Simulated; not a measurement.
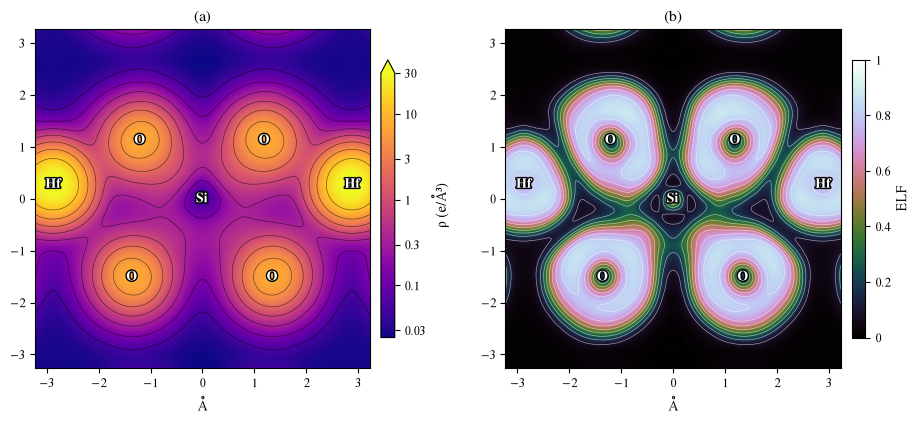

The picture shows: HfSi₃O₈. (a) valence charge density (pseudo); (b) ELF on the (100) plane of the conventional cell.

Space group Pmm2; a cell that goes back to a database of computed crystals (as listed there, or changed since), not necessarily the ambient phase; started from the tetragonal host prototype, which need not be the ambient phase.

Method: DFT, PBEsol, plane waves, PAW.

In a PAW calculation such maps are meaningful between the atoms, not at the nuclei.

Input file:

```
crystal:
  lattice:
    - [3.5380869077, 0.0, 0.0]
    - [0.0, 5.7656194115, 0.0]
    - [0.0, 0.0, 6.5026993037]
  atoms:
    - { symbol: Si, position: [0.5, 0.247020713, 0.5776767221] }
    - { symbol: Si, position: [0.0, 0.0, -0.0929497635] }
    - { symbol: O, position: [0.5, 0.0, 0.4407675917] }
    - { symbol: O, position: [0.0, 0.2101289788, 0.0806359959] }
    - { symbol: O, position: [0.0, 0.2340570012, 0.6671979119] }
    - { symbol: O, position: [0.5, 0.0, 0.824508285] }
    - { symbol: Si, position: [0.5, 0.752979287, 0.5776767221] }
    - { symbol: Hf, position: [0.0, 0.5, -0.0587066118] }
    - { symbol: O, position: [0.5, 0.5, 0.4366537939] }
    - { symbol: O, position: [0.0, 0.7898710212, 0.0806359959] }
    - { symbol: O, position: [0.0, 0.7659429988, 0.6671979119] }
    - { symbol: O, position: [0.5, 0.5, 0.798705445] }
kpoints:
  mp_grid: { grid: [6, 4, 4] }
hamiltonian:
  xc: pbesol
scf:
  occupations: { method: fermi_dirac, width: 0.02 }
relax:
  f_tol: 0.005
  cell: {}
output:
  write_density: true
  write_potential: true
  elf: true
  volumetric_format: npy
```

Below, planes, directions and counts refer to the conventional cell (a = 3.51 Å, b = 5.76 Å, c = 5.82 Å, α = 90.00°, β = 90.00°, γ = 90.00°).

The fields are those of the relaxed geometry.

> What do the fields say about this system?

Atoms in the plane: Si, O and Hf. Si–O (1.65 Å): ρ at the midpoint is about 1.2 e/Å³; the ELF peaks at about 0.85 between the atoms. Hf–O (1.89 Å): ρ is about 1.4 e/Å³ halfway, with its minimum of 1.2 e/Å³ about 1.0 Å from Hf; the ELF peaks at about 0.80 in the valence shell of O, 0.5 Å from its nucleus, and drops to about 0.25 between the two atoms: no localised pair shows between them. Between the atoms the lowest density in this plane is 0.02 e/Å³. The features right at Hf lie inside the PAW spheres, where the map follows smoothed inner orbitals and isn't to be read closely.

Time and hardware: the PBEsol relaxation behind this (12 atoms in its input) took 58 s (wall time) on one NVIDIA H100 GPU, with 2 threads of AMD EPYC 7R13 (Zen 3). The machine was shared, and the program was a development build.
